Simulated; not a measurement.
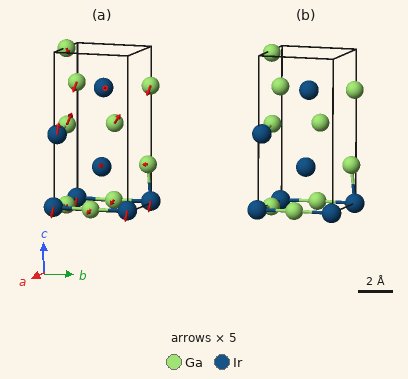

The structure of a crystal of Ga3Ir2 (a generated structure, set up in P1) (coarse preliminary run) before (left) and after (right) a relaxation, at one scale. The red arrows give the displacements (the part carried along by the change of the cell is left out), magnified 5 times.

A ball-and-stick model of the cell of the calculation, seen slightly off an axis.

Computed with DFT PBE, scalar-relativistic, plane waves, PAW. Settings: plane-wave cutoff 420 eV; k-point mesh 6 × 6 × 4; occupations gaussian; smearing width 0.2 eV; no spin polarisation; cell and atoms relaxed; force threshold 0.025 eV/Å; at most 60 steps.

Q: Describe what moved and what it gained.

A: The run was cut off at its time limit before the relaxation converged, so the last structure is only a point on the way. After 1 geometry step the energy has fallen by 115 meV per atom. The largest force component goes from 3.3 to 1.3 eV/Å. Pressure: 0.72 GPa at the start and 0.72 GPa at the end. The largest move relative to the cell is that of a Ga atom, 0.19 Å roughly along [−2 0 1]. By element the largest moves are Ga 0.19 Å, Ir 0.15 Å. The drawn cell changes as follows: a 4.732 → 4.669 Å (−1.3 %), b 4.607 → 4.634 Å (+0.6 %), c 9.463 → 9.275 Å (−2.0 %), α 90.7° → 90.5°, β 90.0° → 90.9°, γ 91.2° → 91.4°; the volume changes by −2.7 %. Near-neighbour distances that change, for instance: Ga–Ir 2.651 → 2.362 Å, Ga–Ir 2.515 → 2.374 Å, Ga–Ir 2.187 → 2.315 Å, Ga–Ir 2.245 → 2.340 Å. Among the angles between lasting bonds that change: Ga–Ir–Ga 161.6° → 155.3°, Ir–Ga–Ir 169.5° → 163.2°, Ga–Ir–Ga 89.0° → 93.3°. The space group stays P1 (No. 1).

The PBE cell relaxation behind this (10 atoms in its input) was stopped at its time limit after 9.3 min of wall time on one thread of Intel Xeon at 2.5 GHz (Skylake/Cascade Lake), with a peak memory of 1.1 GiB. Command: `dft run input.yaml --threads 1 --pin off --max-ram 2560MiB --backend cpu --events-out ev --progress --plain --runs-dir out`. The host was shared, so the time is rough. The program was a development build.
